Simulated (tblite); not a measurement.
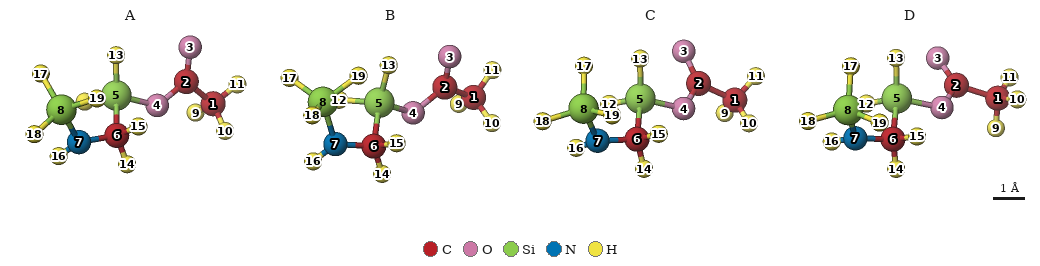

4 geometries from one relaxation of C₃H₁₁NO₂Si₂, in shuffled order. A ball-and-stick model, seen from a free direction.

All numbers below come from GFN2-xTB geometry optimisation, gas phase (tblite). 

Q: Put them in the order of the run, from the start to the converged end.

A: B, A, C, D. They are steps 0, 57, 126, 227, at +88.2 kJ/mol, +9.95 kJ/mol, +2.74 kJ/mol relative to the last. The largest move after the best rigid fit is that of H19, 2.04 Å. By element the largest moves are H 2.04 Å, O 1.91 Å, Si 0.60 Å, C 0.50 Å, N 0.19 Å. Some distances before and after: Si5–Si8 3.261 → 3.848 Å, O4–Si5 1.738 → 1.663 Å, C2–O4 1.379 → 1.329 Å, C6–N7 1.399 → 1.449 Å. Among the angles between lasting bonds that change: O4–Si5–C6 111.9° → 101.5°, N7–C6–H14 117.9° → 108.5°, C6–Si5–H12 103.3° → 111.2°. Groups turn about O4–Si5 by about 60°, N7–Si8 by about 45°, C6–N7 by about 30°. The energy falls by 88.2 kJ/mol in 227 geometry steps. Cost: 3.1 s on 1 thread of Arm Neoverse N1, with other jobs on the host.
